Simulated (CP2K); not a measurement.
# BLYP-D3(BJ)/DZVP-MOLOPT-SR-GTH (core potential) run of CH3BCl2O (methoxydichloroborane)

What is the vertical singlet–triplet gap of CH3BCl2O (methoxydichloroborane) at BLYP-D3(BJ)/DZVP-MOLOPT-SR-GTH (core potential)? 

Program for the calculation: CP2K 2026.2.

1 further run of the same task is left out (set aside as unsound or not needed). Runs told in other sessions of the task aren't counted.

### Step 1. Starting point

CH3BCl2O: 8 atoms, total charge 0, spin state singlet. As SMILES, `COB(Cl)Cl`. The shape is that of a PBE0-D4/def2-TZVP optimisation.

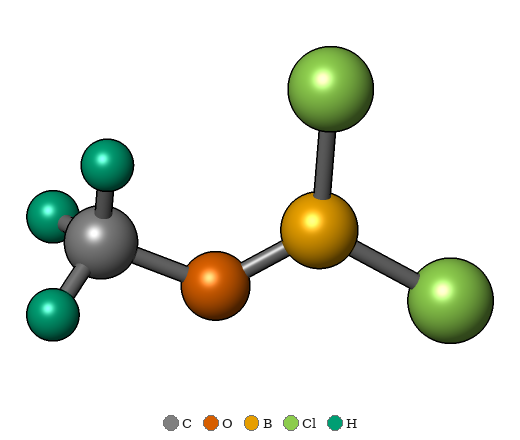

The structure, seen from a chosen angle (carbon grey, oxygen orange, boron amber, chlorine green, hydrogen teal).

### Step 2. The energy at BLYP-D3(BJ)/DZVP-MOLOPT-SR-GTH (core potential)

gas.inp reads:

```
&GLOBAL
  PROJECT_NAME gas
  RUN_TYPE ENERGY
  PRINT_LEVEL MEDIUM
&END GLOBAL

&FORCE_EVAL
  METHOD Quickstep
  &DFT
    BASIS_SET_FILE_NAME BASIS_MOLOPT
    POTENTIAL_FILE_NAME GTH_POTENTIALS
    &QS
      METHOD GPW
      EPS_DEFAULT 1.0E-10
    &END QS
    ! plane-wave cutoff in Ry
    &MGRID
      CUTOFF 400
      REL_CUTOFF 50
      NGRIDS 4
    &END MGRID
    ! cluster boundary conditions
    &POISSON
      PERIODIC NONE
      POISSON_SOLVER MULTIPOLE
    &END POISSON
    &SCF
      SCF_GUESS ATOMIC
      EPS_SCF 1.0E-06
      MAX_SCF 100
      ADDED_MOS 3
      &DIAGONALIZATION
        ALGORITHM STANDARD
      &END DIAGONALIZATION
      &MIXING
        METHOD BROYDEN_MIXING
        ALPHA 0.3
        NBUFFER 8
      &END MIXING
    &END SCF
    ! functional
    &XC
      &XC_FUNCTIONAL BLYP
      &END XC_FUNCTIONAL
      &VDW_POTENTIAL
        POTENTIAL_TYPE PAIR_POTENTIAL
        &PAIR_POTENTIAL
          TYPE DFTD3(BJ)
          PARAMETER_FILE_NAME dftd3.dat
          REFERENCE_FUNCTIONAL BLYP
          R_CUTOFF 15
        &END PAIR_POTENTIAL
      &END VDW_POTENTIAL
    &END XC
    &PRINT
      &MOMENTS
        PERIODIC F
        REFERENCE COM
        MAX_MOMENT 1
      &END MOMENTS
      &MO ON
        ENERGIES T
        OCCUPATION_NUMBERS T
        NDIGITS 6
        &EACH
          QS_SCF 0
        &END EACH
        ADD_LAST NUMERIC
      &END MO
      &HIRSHFELD OFF
      &END HIRSHFELD
    &END PRINT
  &END DFT
  ! structure
  &SUBSYS
    &CELL
      ABC 8.7 10.6 11.3
      PERIODIC NONE
    &END CELL
    &COORD
      C     -0.173000    -0.644100     0.940400
      O      0.000100    -0.547100    -0.462300
      B      0.213000     0.573500    -1.147500
      Cl     0.382900     0.455700    -2.887600
      Cl     0.331800     2.160700    -0.389600
      H      0.452100    -1.462400     1.297300
      H      0.104200     0.282000     1.445200
      H     -1.218800    -0.875400     1.148200
    &END COORD
    &TOPOLOGY
      &CENTER_COORDINATES
      &END CENTER_COORDINATES
    &END TOPOLOGY
    &KIND C
      BASIS_SET DZVP-MOLOPT-SR-GTH-q4
      POTENTIAL GTH-BLYP-q4
    &END KIND
    &KIND O
      BASIS_SET DZVP-MOLOPT-SR-GTH-q6
      POTENTIAL GTH-BLYP-q6
    &END KIND
    &KIND B
      BASIS_SET DZVP-MOLOPT-SR-GTH-q3
      POTENTIAL GTH-BLYP-q3
    &END KIND
    &KIND Cl
      BASIS_SET DZVP-MOLOPT-SR-GTH-q7
      POTENTIAL GTH-BLYP-q7
    &END KIND
    &KIND H
      BASIS_SET DZVP-MOLOPT-SR-GTH-q1
      POTENTIAL GTH-BLYP-q1
    &END KIND
  &END SUBSYS
&END FORCE_EVAL
```

Command:

```console
$ OMP_NUM_THREADS=1 cp2k.psmp -i gas.inp > gas.out 2>&1
```

Output:

```text
CP2K| version string:                                       CP2K version 2026.2
[...]
 GLOBAL| Method name                                                        CP2K
[...]
 GLOBAL| Run type                                                         ENERGY
[...]
 DFT| Spin restricted Kohn-Sham (RKS) calculation                            RKS
 DFT| Multiplicity                                                             1
[...]
 DFT| Charge                                                                   0
[...]
 FUNCTIONAL| BECKE88:
 FUNCTIONAL| LYP:
[...]
 QS| Method:                                                                 GPW
[...]
 QS| Density cutoff [a.u.]:                                                200.0
[...]
 QS| Relative density cutoff [a.u.]:                                        25.0
[...]
                             - Atoms:                                          8
[...]
                             - Spherical basis functions:                     80
[...]
 Number of electrons:                                                         30
[...]
     1 NoMix/Diag. 0.30E+00    1.1     1.40445075       -55.8331149908 -5.58E+01
[...]
    21 Broy./Diag. 0.30E+00    1.8     0.00000034       -56.2609534067  1.16E-06
  *** SCF run converged in    21 steps ***
[...]
  Overlap energy of the core charge distribution:               0.00000307374829
  Self energy of the core charge distribution:               -132.71646202012565
  Core Hamiltonian energy:                                     35.36381610618113
  Hartree energy:                                              54.25204815316910
  Exchange-correlation energy:                                -13.14598172560172
  Dispersion energy:                                           -0.01437699403215
  Total energy:                                               -56.26095340666098
[...]
                     Mulliken Population Analysis
 #  Atom  Element  Kind  Atomic population                           Net charge
       1     C        1          4.094338                             -0.094338
       2     O        2          6.060853                             -0.060853
       3     B        3          2.863304                              0.136696
       4     Cl       4          7.098162                             -0.098162
       5     Cl       4          7.107543                             -0.107543
       6     H        5          0.922713                              0.077287
       7     H        5          0.930872                              0.069128
       8     H        5          0.922215                              0.077785
 # Total charge                             30.000000                 -0.000000
[...]
  Dipole moment [Debye]
    X= -0.3533884E+00 Y= -0.7304055E+00 Z=  0.2146824E+01  Total=      2.2950443
 ENERGY| Total FORCE_EVAL ( QS ) energy [hartree]            -56.260953406660981
[...]
```

It took 37 s on 1 thread of Intel Xeon 6975P-C (Granite Rapids), shared host; peak memory 1.4 GiB.

### Step 3. The triplet at the same level

gas.inp reads:

```
&GLOBAL
    PROJECT_NAME gas
    RUN_TYPE ENERGY
    PRINT_LEVEL MEDIUM
&END GLOBAL

&FORCE_EVAL
    METHOD QUICKSTEP
    &DFT
        BASIS_SET_FILE_NAME BASIS_MOLOPT
        POTENTIAL_FILE_NAME GTH_POTENTIALS
        MULTIPLICITY 3
        UNRESTRICTED_KOHN_SHAM T
        &QS
            METHOD GPW
            EPS_DEFAULT 1.0E-10
        &END QS
        &MGRID
            CUTOFF 400
            REL_CUTOFF 50
            NGRIDS 4
        &END MGRID
        # cluster boundary conditions
        &POISSON
            PERIODIC NONE
            POISSON_SOLVER MULTIPOLE
        &END POISSON
        # SCF settings
        &SCF
            SCF_GUESS ATOMIC
            EPS_SCF 1.0E-06
            MAX_SCF 40
            &OT
                MINIMIZER DIIS
                PRECONDITIONER FULL_ALL
            &END OT
            &OUTER_SCF
                EPS_SCF 1.0E-06
                MAX_SCF 6
            &END OUTER_SCF
        &END SCF
        # exchange and correlation
        &XC
            &XC_FUNCTIONAL BLYP
            &END XC_FUNCTIONAL
            &VDW_POTENTIAL
                POTENTIAL_TYPE PAIR_POTENTIAL
                &PAIR_POTENTIAL
                    TYPE DFTD3(BJ)
                    PARAMETER_FILE_NAME dftd3.dat
                    REFERENCE_FUNCTIONAL BLYP
                    R_CUTOFF 15
                &END PAIR_POTENTIAL
            &END VDW_POTENTIAL
        &END XC
        # extra output
        &PRINT
            &MOMENTS
                PERIODIC F
                REFERENCE COM
                MAX_MOMENT 1
            &END MOMENTS
            &MO_CUBES
                NLUMO 3
                NHOMO -1
                WRITE_CUBE F
            &END MO_CUBES
            &HIRSHFELD OFF
            &END HIRSHFELD
        &END PRINT
    &END DFT
    # atoms, cell and kinds
    &SUBSYS
        &CELL
            ABC 8.7 10.6 11.3
            PERIODIC NONE
        &END CELL
        &COORD
            UNIT bohr
            C     -0.3269226    -1.2171726     1.7770984
            O      0.0001890    -1.0338692    -0.8736204
            B      0.4025117     1.0837579    -2.1684607
            Cl     0.7235761     0.8611482    -5.4567732
            Cl     0.6270111     4.0831312    -0.7362373
            H      0.8543452    -2.7635355     2.4515417
            H      0.1969095     0.5329028     2.7310322
            H     -2.3031982    -1.6542662     2.1697835
        &END COORD
        &TOPOLOGY
            &CENTER_COORDINATES
            &END CENTER_COORDINATES
        &END TOPOLOGY
        &KIND C
            BASIS_SET DZVP-MOLOPT-SR-GTH-q4
            POTENTIAL GTH-BLYP-q4
        &END KIND
        &KIND O
            BASIS_SET DZVP-MOLOPT-SR-GTH-q6
            POTENTIAL GTH-BLYP-q6
        &END KIND
        &KIND B
            BASIS_SET DZVP-MOLOPT-SR-GTH-q3
            POTENTIAL GTH-BLYP-q3
        &END KIND
        &KIND Cl
            BASIS_SET DZVP-MOLOPT-SR-GTH-q7
            POTENTIAL GTH-BLYP-q7
        &END KIND
        &KIND H
            BASIS_SET DZVP-MOLOPT-SR-GTH-q1
            POTENTIAL GTH-BLYP-q1
        &END KIND
    &END SUBSYS
&END FORCE_EVAL
```

Command:

```console
$ OMP_NUM_THREADS=1 cp2k.psmp -i gas.inp > gas.out 2>&1
```

Output:

```text
CP2K| version string:                                       CP2K version 2026.2
[...]
 GLOBAL| Method name                                                        CP2K
[...]
 GLOBAL| Run type                                                         ENERGY
[...]
 DFT| Spin unrestricted (spin-polarized) Kohn-Sham calculation               UKS
 DFT| Multiplicity                                                             3
[...]
 DFT| Charge                                                                   0
[...]
 FUNCTIONAL| BECKE88:
 FUNCTIONAL| LYP:
[...]
 QS| Method:                                                                 GPW
[...]
 QS| Density cutoff [a.u.]:                                                200.0
[...]
 QS| Relative density cutoff [a.u.]:                                        25.0
[...]
                             - Atoms:                                          8
[...]
                             - Spherical basis functions:                     80
[...]
 Number of electrons:                                                         16
[...]
     1 OT DIIS     0.15E+00    2.2     0.08970141       -53.7774771947 -5.38E+01
[...]
    25 OT DIIS     0.15E+00    2.8     0.00000095       -56.0372930678 -3.94E-09
  *** SCF run converged in    25 steps ***
[...]
  Overlap energy of the core charge distribution:               0.00000307374857
  Self energy of the core charge distribution:               -132.71646202012565
  Core Hamiltonian energy:                                     35.57466984505150
  Hartree energy:                                              54.25168046717251
  Exchange-correlation energy:                                -13.13280743952409
  Dispersion energy:                                           -0.01437699414388
  Total energy:                                               -56.03729306782105
[...]
                     Mulliken Population Analysis
 #  Atom  Element  Kind  Atomic population (alpha,beta) Net charge  Spin moment
       1     C        1         2.038778     2.027307    -0.066085     0.011470
       2     O        2         3.176383     2.806082     0.017535     0.370301
       3     B        3         1.960411     1.144153    -0.104565     0.816258
       4     Cl       4         3.712679     3.309049    -0.021728     0.403629
       5     Cl       4         3.701737     3.365382    -0.067119     0.336355
       6     H        5         0.467291     0.449588     0.083121     0.017704
       7     H        5         0.465100     0.463447     0.071453     0.001653
       8     H        5         0.477620     0.434991     0.087390     0.042629
 # Total charge and spin       16.000000    14.000000     0.000000     2.000000
[...]
  Dipole moment [Debye]
    X= -0.4452811E+00 Y= -0.1304464E+01 Z=  0.2455060E+01  Total=      2.8155321
[...]
 HOMO - LUMO gap [eV] :    0.068807
 ENERGY| Total FORCE_EVAL ( QS ) energy [hartree]            -56.037293067821054
[...]
```

Wall time 3.1 min (1 thread of Intel Xeon 6975P-C (Granite Rapids), shared host); peak memory 1.1 GiB.

### Step 4. What came out

At BLYP-D3(BJ)/DZVP-MOLOPT-SR-GTH (core potential):

| quantity | value |
| --- | --- |
| singlet: total energy | -56.26095 Eh |
| singlet: dipole moment | 2.30 D |
| singlet: HOMO energy | -7.13 eV |
| singlet: LUMO energy | -0.88 eV |
| singlet: HOMO–LUMO gap | 6.25 eV |
| singlet: dispersion energy | -37.75 kJ/mol |
| triplet: total energy | -56.03729 Eh |
| triplet: dipole moment | 2.82 D |
| triplet: HOMO energy (highest over α and β) | -1.16 eV |
| triplet: dispersion energy | -37.75 kJ/mol |
| triplet: ⟨S²⟩ | 2.005 |
| vertical energy of the triplet above the singlet | 6.086 eV |

**Reading.** At this shape the triplet lies 6.09 eV (140 kcal/mol) above the singlet.
